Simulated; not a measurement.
**C2H2BF (SMILES C#CBF): HF/6-311+G(d,p)**

Aim: the vertical electron affinity of C2H2BF at HF/6-311+G**, from 2 runs. 

The calculation is run with an electronic-structure code.

68 further runs of the same task are left out: 68 set aside as unsound or not needed. Runs told in other sessions of the task aren't counted.

### Step 1. The system as given

C2H2BF has 6 atoms, charge 0, and is taken as a singlet. As SMILES, `C#CBF`. The coordinates come from a PBE0-D4/def2-TZVP relaxation.

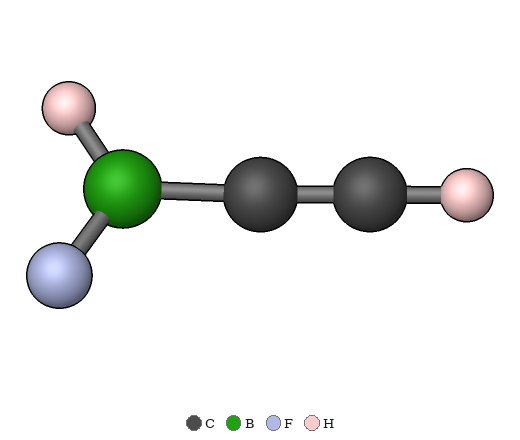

The structure, seen from a chosen angle (carbon dark grey, boron green, fluorine light blue, hydrogen pink).

### Step 2. A single-point energy at HF/6-311+G(d,p)

job.yaml

```yaml
crystal:
  periodic: [false, false, false]
  atoms:
    - {symbol: C, position_ang: [-0.021100, 0.988400, -1.258500]}
    - {symbol: C, position_ang: [0.000900, 0.222400, -0.327200]}
    - {symbol: B, position_ang: [0.026000, -0.684600, 0.891800]}
    - {symbol: F, position_ang: [0.064900, -1.994400, 0.729000]}
    - {symbol: H, position_ang: [-0.040400, 1.658500, -2.087600]}
    - {symbol: H, position_ang: [0.011700, -0.254300, 2.006400]}
basis:
  gaussian:
    orbitals: 6-311+G_st__st_.json
hamiltonian:
  xc: hf
accuracy: high
output:
  orbitals: {seedname: orbitals}
```

The basis set 6-311+G** is read from a file made from the Basis Set Exchange's data (not shown).

Launch:

```bash
$ dft run job.yaml --threads 1 --pin off --max-ram 2610MiB --events-out events.jsonl --progress --plain --runs-dir runs
```

Log:

```text
Warning: RAYON_NUM_THREADS=1 ignored (pool sized by the plan → 1); use --threads N
Functional definition: HF
  name "HF"
  exchange = exact_x
  correlation = 0
1770 factors; integrals over basis functions are off by at most 3.4e-9 eV
mean field evaluation 1: about -5468.8220 eV, gradient 3.3e1 eV
mean field evaluation 2: about -5468.8302 eV, gradient 3.3e1 eV
mean field evaluation 4: about -5471.4433 eV, gradient 3.5e0 eV
mean field evaluation 8: about -5471.4789 eV, gradient 6.8e-4 eV
mean field -5471.47889208 eV, -201.0731405822 hartree, gradient 2.1e-8 eV, S^2 0.000000; 0 other end points of the search recorded, 0 dependent functions left out
reference -5471.47889208 eV, -201.0731405822 hartree; 14, 14 occupied and 86, 86 virtual orbitals, 1770 factors
Total energy: -5471.47889208 eV, -201.0731405822 hartree
```

Run time: 3.3 s. Hardware: 1 thread of Arm Neoverse V1, shared host; peak memory 0.21 GiB.

### Step 3. The doublet anion at the same level

run.yaml

```yaml
crystal:
  periodic: [false, false, false]
  atoms:
    - {symbol: C, position_ang: [-0.021100, 0.988400, -1.258500]}
    - {symbol: C, position_ang: [0.000900, 0.222400, -0.327200]}
    - {symbol: B, position_ang: [0.026000, -0.684600, 0.891800]}
    - {symbol: F, position_ang: [0.064900, -1.994400, 0.729000]}
    - {symbol: H, position_ang: [-0.040400, 1.658500, -2.087600]}
    - {symbol: H, position_ang: [0.011700, -0.254300, 2.006400]}
basis:
  gaussian: {orbitals: 6-311+G_st__st_.json}
total_charge: -1
magnetization: {spin_polarized: true, initial_magnetization: 1}
hamiltonian: {xc: hf}
accuracy: high
output: {orbitals: {seedname: orbitals}}
```

The basis set 6-311+G** is read from a file made from the Basis Set Exchange's data (not shown).

Launch:

```bash
$ dft run run.yaml --threads 1 --pin off --max-ram 2610MiB --events-out events.jsonl --progress --plain --runs-dir runs
```

Log:

```text
Warning: RAYON_NUM_THREADS=1 ignored (pool sized by the plan → 1); use --threads N
Functional definition: HF
  name "HF"
  exchange = exact_x
  correlation = 0
1770 factors; integrals over basis functions are off by at most 3.4e-9 eV
mean field evaluation 1: about -5468.2042 eV, gradient 1.9e1 eV
mean field evaluation 2: about -5468.2105 eV, gradient 1.9e1 eV
mean field evaluation 4: about -5470.5024 eV, gradient 2.6e0 eV
mean field evaluation 8: about -5470.6129 eV, gradient 2.8e-1 eV
mean field evaluation 16: about -5470.6227 eV, gradient 3.0e-8 eV
mean field evaluation 32: about -5470.1883 eV, gradient 2.0e-1 eV
mean field evaluation 64: about -5469.3934 eV, gradient 1.6e0 eV
mean field evaluation 96: about -5468.2043 eV, gradient 1.9e1 eV
mean field -5470.62274164 eV, -201.0416776342 hartree, gradient 3.0e-8 eV, S^2 0.823891; 2 other end points of the search recorded, 0 dependent functions left out
reference -5470.62274164 eV, -201.0416776342 hartree; 15, 14 occupied and 85, 86 virtual orbitals, 1770 factors
Total energy: -5470.62274164 eV, -201.0416776342 hartree
```

Wall time 8.1 s (1 thread of Arm Neoverse V1, shared host); peak memory 0.28 GiB.

### Step 4. Outcome

At HF/6-311+G**:

```
                                         quantity          value
                     singlet C2H2BF: total energy  -201.07314 Eh
                      singlet C2H2BF: HOMO energy      -11.42 eV
                      singlet C2H2BF: LUMO energy        1.31 eV
                    singlet C2H2BF: HOMO–LUMO gap       12.73 eV
                      doublet anion: total energy  -201.04168 Eh
doublet anion: HOMO energy (highest over α and β)        0.10 eV
 doublet anion: LUMO energy (lowest over α and β)        4.68 eV
                              doublet anion: ⟨S²⟩          0.824
vertical electron affinity (to the doublet anion)      -0.856 eV
```

What this shows: The anion lies 0.86 eV (19.7 kcal/mol) above the neutral: the electron isn't bound at this level, and such a value depends on the basis. Hartree–Fock misses the correlation that binds many anions. The HOMO (doublet anion) lies at positive energy, 0.10 eV: the electron is unbound at this level or held by a compact basis; values depend on the basis.
